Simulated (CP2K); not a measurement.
**C2H3O3Si (SMILES [C]#C[Si](O)(O)O) at PM6**

What is the vertical electron affinity of C2H3O3Si at PM6? 

The results are computed with CP2K 2026.2.

3 further runs of the same task are left out: 1 that didn't finish, 2 set aside as unsound or not needed.

## (1) The structure to begin with

The species is C2H3O3Si (9 atoms), meant as a doublet with charge 0. As SMILES, `[C]#C[Si](O)(O)O`. The shape is that of a GFN2-xTB optimisation. This is one conformer, not always the lowest.

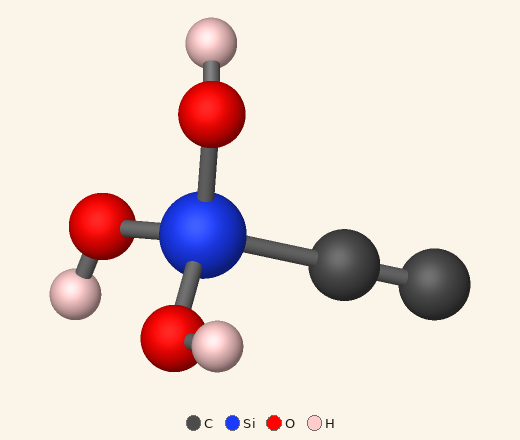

The structure, seen from a chosen angle (carbon dark grey, silicon blue, oxygen red, hydrogen pink).

## (2) Energy and forces at PM6

The input, molecule.xyz:

```xyz
9

C      1.950470    -2.002870     0.592000
C      1.133980    -1.163090     0.341370
Si    -0.148430     0.156150    -0.045230
O      0.547520     1.613830     0.040060
O     -0.730150    -0.083570    -1.535360
O     -1.352100     0.057640     1.031110
H      1.134170     1.902840    -0.652100
H     -1.325750    -0.807420    -1.704950
H     -1.209710     0.326490     1.933100
```

The input, gas.inp:

```
&FORCE_EVAL
  METHOD Quickstep
  &DFT
    CHARGE 0
    MULTIPLICITY 2
    UKS T
    # Quickstep
    &QS
      METHOD PM6
      EPS_DEFAULT 1.0E-10
      &SE
        &COULOMB
          CUTOFF [angstrom] 50
          RC_RANGE [angstrom] 0
        &END
        &EXCHANGE
          CUTOFF [angstrom] 50
          RC_RANGE [angstrom] 0
        &END
      &END
    &END
    &POISSON
      PERIODIC NONE
      POISSON_SOLVER ANALYTIC
    &END
    # SCF settings
    &SCF
      SCF_GUESS ATOMIC
      EPS_SCF 1.0E-07
      MAX_SCF 80
      ADDED_MOS 8
      &DIAGONALIZATION
        ALGORITHM STANDARD
      &END
      &MIXING
        METHOD DIRECT_P_MIXING
        ALPHA 0.4
      &END
    &END
    # extra output
    &PRINT
      &MOMENTS
        PERIODIC F
        REFERENCE COM
        MAX_MOMENT 1
      &END
      &MO ON
        ENERGIES T
        OCCUPATION_NUMBERS T
        NDIGITS 6
        &EACH
          QS_SCF 0
        &END
        ADD_LAST NUMERIC
      &END
      &HIRSHFELD OFF
      &END
    &END
  &END
  &SUBSYS
    &CELL
      ABC [angstrom] 13.3 13.9 13.6
      PERIODIC NONE
    &END
    &TOPOLOGY
      COORD_FILE_NAME molecule.xyz
      COORD_FILE_FORMAT XYZ
      &CENTER_COORDINATES
      &END
    &END
  &END
  &PRINT
    &FORCES ON
    &END
  &END
&END

&GLOBAL
  PROJECT_NAME gas
  RUN_TYPE ENERGY_FORCE
  PRINT_LEVEL MEDIUM
&END
```

On the command line:

```sh
OMP_NUM_THREADS=1 cp2k.psmp -i gas.inp > gas.out 2>&1
```

Standard output (excerpt; [...] marks lines left out):

```text
CP2K| version string:                                       CP2K version 2026.2
[...]
 GLOBAL| Method name                                                        CP2K
[...]
 GLOBAL| Run type                                                   ENERGY_FORCE
[...]
                             - Atoms:                                          9
[...]
                             - Spherical basis functions:                     32
[...]
 Number of electrons:                                                         17
[...]
     1 P_Mix/Diag. 0.40E+00    0.0     0.46063564       -37.6628989645 -3.77E+01
[...]
    28 DIIS/Diag.  0.99E-07    0.0     0.00000006       -45.2886882518 -2.42E-13
  *** SCF run converged in    28 steps ***
  Core-core repulsion energy [eV]:                           2368.90553691966397
  Core Hamiltonian energy [eV]:                             -2076.21759157238330
  Two-electron integral energy [eV]:                        -3050.11165145538280
  Electronic energy [eV]:                                   -3601.27341730007447
  Total energy [eV]:                                        -1232.36788038041050
  Atomic reference energy [eV]:                              1228.00140933829925
  Heat of formation [kcal/mol]:                              -100.69322230111433
[...]
 SE_DIPOLE| Moment [Debye]          0.22917873      -0.18717621       0.07092100
 SE_DIPOLE| Derivative [a.u.]       0.00000000       0.00000000       0.00000000
 ENERGY| Total FORCE_EVAL ( QS ) energy [hartree]            -45.288688251828290
 FORCES| Atomic forces [hartree/bohr]
 FORCES|   Atom     x               y               z               |f|
 FORCES|      1 -7.79554266E-04  8.18326765E-04 -3.05517815E-04   1.17077098E-03
 FORCES|      2 -2.89297038E-02  2.97316288E-02 -8.66118973E-03   4.23782223E-02
 FORCES|      3  3.19530243E-02 -3.28890884E-02  9.68740111E-03   4.68671914E-02
 FORCES|      4  4.61880976E-03 -3.92483318E-03 -6.32033669E-03   8.75696152E-03
 FORCES|      5 -2.08710634E-03 -7.71111200E-03  4.04756110E-03   8.95544594E-03
 FORCES|      6  7.13574547E-03  1.16837657E-03  5.06095776E-03   8.82594248E-03
 FORCES|      7  3.09957002E-03  1.18461304E-02  1.55172667E-03   1.23428520E-02
 FORCES|      8 -4.44099050E-03  8.34765814E-04 -1.13334621E-02   1.22010898E-02
 FORCES|      9 -1.05697946E-02  1.25805162E-04  6.27285969E-03   1.22916701E-02
 FORCES| Sum     1.59594560E-15 -2.35922393E-16  7.70217223E-16
 FORCES| Total atomic force                                       1.78771818E-15
[...]
```

It took 0.53 s on 1 thread of Arm Neoverse N1, shared host; peak memory 0.14 GiB.

## (3) The singlet anion

molecule.xyz is that of step 2.

The input, run.inp:

```
&GLOBAL
  PROJECT run
  RUN_TYPE ENERGY_FORCE
  PRINT_LEVEL MEDIUM
&END

&FORCE_EVAL
  METHOD QUICKSTEP
  &DFT
    CHARGE -1
    &QS
      METHOD PM6
      EPS_DEFAULT 1.0E-10
      &SE
        &COULOMB
          CUTOFF [angstrom] 50
          RC_RANGE [angstrom] 0
        &END
        &EXCHANGE
          CUTOFF [angstrom] 50
          RC_RANGE [angstrom] 0
        &END
      &END
    &END
    &POISSON
      PERIODIC NONE
      POISSON_SOLVER ANALYTIC
    &END
    &SCF
      SCF_GUESS ATOMIC
      EPS_SCF 1.0E-07
      MAX_SCF 80
      ADDED_MOS 8
      &DIAGONALIZATION
        ALGORITHM STANDARD
      &END
      &MIXING
        METHOD DIRECT_P_MIXING
        ALPHA 0.4
      &END
    &END
    &PRINT
      &MOMENTS
        PERIODIC F
        REFERENCE COM
        MAX_MOMENT 1
      &END
      &MO ON
        ENERGIES T
        OCCUPATION_NUMBERS T
        NDIGITS 6
        &EACH
          QS_SCF 0
        &END
        ADD_LAST NUMERIC
      &END
      &HIRSHFELD OFF
      &END
    &END
  &END
  &SUBSYS
    &CELL
      ABC 13.3 13.9 13.6
      PERIODIC NONE
    &END
    &TOPOLOGY
      COORD_FILE_NAME molecule.xyz
      COORD_FILE_FORMAT XYZ
      &CENTER_COORDINATES
      &END
    &END
  &END
  &PRINT
    &FORCES ON
    &END
  &END
&END
```

On the command line:

```sh
OMP_NUM_THREADS=1 cp2k.psmp run.inp > run.out
```

Standard output (excerpt; [...] marks lines left out):

```text
CP2K| version string:                                       CP2K version 2026.2
[...]
 GLOBAL| Method name                                                        CP2K
[...]
 GLOBAL| Run type                                                   ENERGY_FORCE
[...]
                             - Atoms:                                          9
[...]
                             - Spherical basis functions:                     32
[...]
 Number of electrons:                                                         34
[...]
     1 P_Mix/Diag. 0.40E+00    0.0     0.92064410       -37.8911837826 -3.79E+01
[...]
    20 DIIS/Diag.  0.42E-07    0.0     0.00000010       -45.3691672532 -1.35E-13
  *** SCF run converged in    20 steps ***
  Core-core repulsion energy [eV]:                           2368.90553691966397
  Core Hamiltonian energy [eV]:                             -2114.50102396860757
  Two-electron integral energy [eV]:                        -2977.92467666091034
  Electronic energy [eV]:                                   -3603.46336229906228
  Total energy [eV]:                                        -1234.55782537939854
  Atomic reference energy [eV]:                              1228.00140933829925
  Heat of formation [kcal/mol]:                              -151.19455770071514
[...]
 ENERGY| Total FORCE_EVAL ( QS ) energy [hartree]            -45.369167253209916
 FORCES| Atomic forces [hartree/bohr]
 FORCES|   Atom     x               y               z               |f|
 FORCES|      1  3.40957357E-02 -3.50830945E-02  1.03925509E-02   5.00134765E-02
 FORCES|      2 -8.20387454E-02  8.43611981E-02 -2.48042205E-02   1.20259789E-01
 FORCES|      3  7.07285716E-02 -7.28118141E-02  2.14549885E-02   1.03751663E-01
 FORCES|      4  7.44545243E-03  1.76657305E-02 -1.04275653E-02   2.18230821E-02
 FORCES|      5 -1.65512644E-02 -6.61826404E-03 -1.27435167E-02   2.19121653E-02
 FORCES|      6 -1.00493071E-02  8.02227144E-03  1.72409294E-02   2.15080232E-02
 FORCES|      7  1.69231683E-03  6.03585170E-03  5.98102324E-03   8.66418381E-03
 FORCES|      8  2.03442168E-03  2.40642050E-03 -7.98494440E-03   8.58423370E-03
 FORCES|      9 -7.35718135E-03 -3.97829948E-03  8.90754762E-04   8.41120848E-03
 FORCES| Sum     5.82867088E-16  3.88578059E-16  8.32667268E-16
 FORCES| Total atomic force                                       1.08814601E-15
[...]
```

Wall time 0.46 s (1 thread of Arm Neoverse N1, shared host); peak memory 0.14 GiB.

## (4) Outcome

At PM6:

| quantity | value |
| --- | --- |
| doublet C2H3O3Si: total energy | -45.28869 Eh |
| doublet C2H3O3Si: dipole moment | 0.30 D |
| doublet C2H3O3Si: HOMO energy (highest over α and β) | -10.82 eV |
| doublet C2H3O3Si: LUMO energy (lowest over α and β) | -1.19 eV |
| doublet C2H3O3Si: heat of formation at this unrelaxed shape | -100.7 kcal/mol |
| doublet C2H3O3Si: largest force on an atom | 2.410 eV/Å |
| singlet anion: total energy | -45.36917 Eh |
| singlet anion: HOMO energy | -3.25 eV |
| singlet anion: LUMO energy | 5.26 eV |
| singlet anion: HOMO–LUMO gap | 8.51 eV |
| singlet anion: heat of formation at this unrelaxed shape | -151.2 kcal/mol |
| singlet anion: largest force on an atom | 6.184 eV/Å |
| vertical electron affinity (to the singlet anion) | 2.190 eV |

At fixed nuclei the extra electron is bound by 2.19 eV (51 kcal/mol). The largest force (doublet C2H3O3Si) is 2.41 eV/Å: the shape isn't a stationary point for this species at this level. A minimal valence basis can't be trusted even for the sign of an electron affinity.
